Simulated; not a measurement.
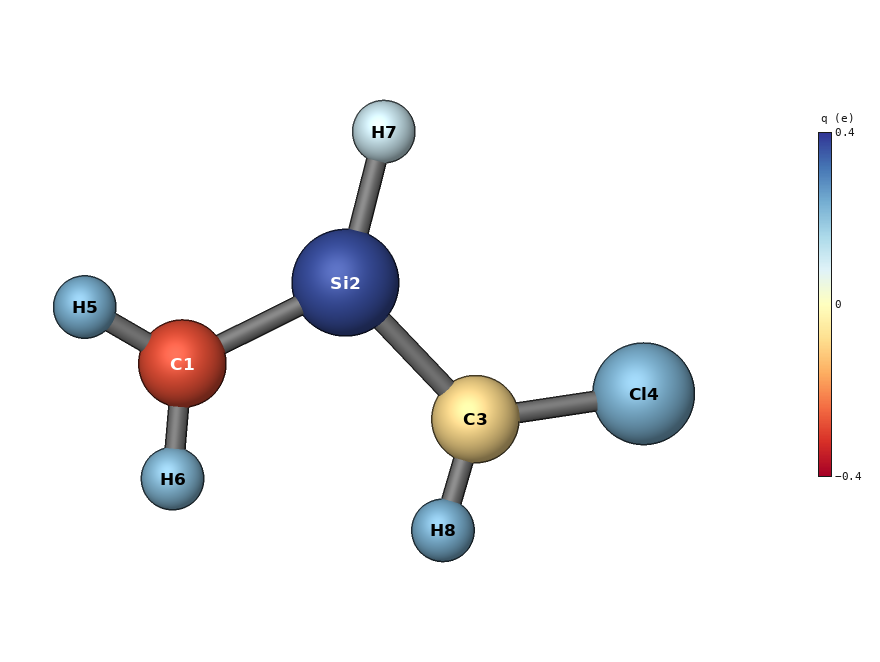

Atoms are coloured by their Mulliken charges. State: charge +1, singlet. The computed structure is the end point of a PBE0-D4/def2-TZVP optimisation. No frequency run is at hand to confirm it as a minimum. Properties computed with RKS PBE0-D4/def2-TZVP.

Give the Mulliken charges atom by atom.

```tsv
atom	value (e)
C1	−0.28
Si2	0.37
C3	−0.09
Cl4	0.22
H5	0.23
H6	0.21
H7	0.11
H8	0.23
```

Mulliken values depend strongly on the basis set and can even reverse the polarity of a bond.

Cost: the PBE0-D4/def2-TZVP relaxation behind this (8 atoms in its input) needed 15 s of wall time on 2 threads of AMD EPYC 9B45. The host was shared, so the time is rough. The program was a development build.
